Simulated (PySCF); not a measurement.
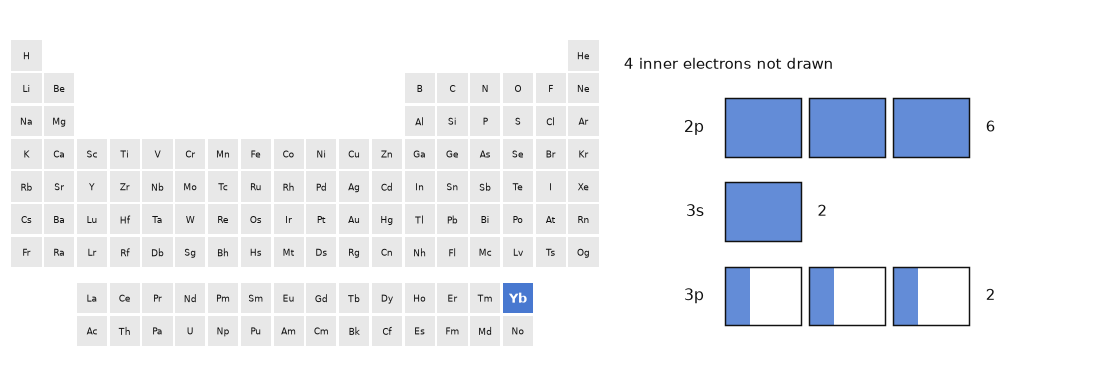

**Figure 1.** Left, the place of ytterbium in the periodic table; right, the outer shells of the nominal configuration: a box for each of the 2l + 1 orbitals, shaded by the share of the shell that is filled, with the electron count at the right.

**Yb⁵⁶⁺: atomic calculation**

Yb⁵⁶⁺, configuration 1s2 2s2 2p6 3s2 3p2, multiplicity 3. Computed at this level: unrestricted PBE, even-tempered 16s10p4d4f, non-relativistic, point nucleus (PySCF).

Input file:
```python
from pyscf import gto, scf, dft, mp, cc
mol = gto.M(atom="Yb 0 0 0", charge=56, spin=2, symmetry="D2h",
            basis=gto.etbs([(0, 16, 14, 2.5), (1, 10, 18, 2.5), (2, 4, 72, 2.7), (3, 4, 110, 2.7)]))
mf = dft.UKS(mol, xc="PBE")
mf.irrep_nelec = {'Ag': (3, 3), 'B1u': (2, 1), 'B2u': (2, 1), 'B3u': (1, 1)}
mf.kernel()
```

The script is an equivalent of what the driver set up; the driver started from orbitals of its own, so the log can be shorter than this script's would be, and it computed the properties (radii, ⟨L²⟩, response) afterwards. It held the occupations shell by shell, which the script's counts by irreducible representation don't always enforce.

The program's output (extracts):
```
damping factor = 0
level_shift factor = 0
DIIS = <class 'pyscf.scf.diis.CDIIS'>
diis_start_cycle = 1
diis_space = 10
diis_damp = 0
SCF conv_tol = 1e-09
SCF conv_tol_grad = None
number electrons alpha = 8  beta = 6
XC functionals = PBE
    J. P. Perdew, K. Burke, and M. Ernzerhof.,  Phys. Rev. Lett. 77, 3865 (1996)
    J. P. Perdew, K. Burke, and M. Ernzerhof.,  Phys. Rev. Lett. 78, 1396 (1997)
    J. P. Perdew, K. Burke, and M. Ernzerhof.,  Phys. Rev. Lett. 77, 3865 (1996)
    J. P. Perdew, K. Burke, and M. Ernzerhof.,  Phys. Rev. Lett. 78, 1396 (1997)
cycle= 1 E= -10025.7177966371  delta_E= -0.0108  |g|= 0.0205  |ddm|= 0.0284
cycle= 2 E= -10025.717799903  delta_E= -3.27e-06  |g|= 0.000697  |ddm|= 0.000732
cycle= 3 E= -10025.7177999076  delta_E= -4.51e-09  |g|= 3.04e-05  |ddm|= 2.68e-05
cycle= 4 E= -10025.7177999076  delta_E= -1.27e-11  |g|= 8.36e-07  |ddm|= 8.2e-07
converged SCF energy = -10025.7177999076  <S^2> = 2.0001519  2S+1 = 3.0001013
```

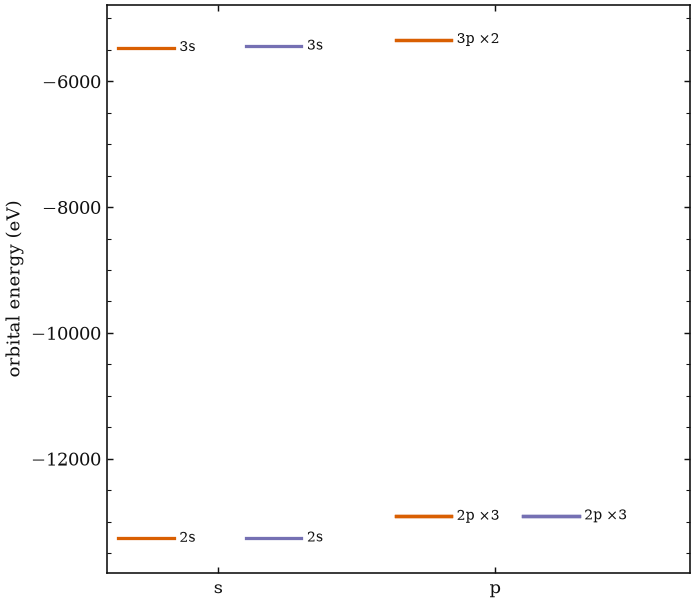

**Figure 2.** Orbital energies of the mean field, from the top down to −13.27 keV, by angular momentum, α spin at the left of each column and β at the right; ×n counts the orbitals under one label. The highest filled orbital is 3p α at −5336 eV, the lowest empty one p α at −5335 eV.

Results in brief:

- outcome: converged
- total energy: −10025.7178 hartree
- kinetic energy: 10026.6457 hartree
- ⟨S²⟩: 2.000
- ⟨L²⟩: 2.00
- SCF iterations: 4
- hardware: 1 CPU thread, shared host
- CPU time: 0.57 s (integrals apart)

Notes:

Relativity is left out, which matters for an atom this heavy.
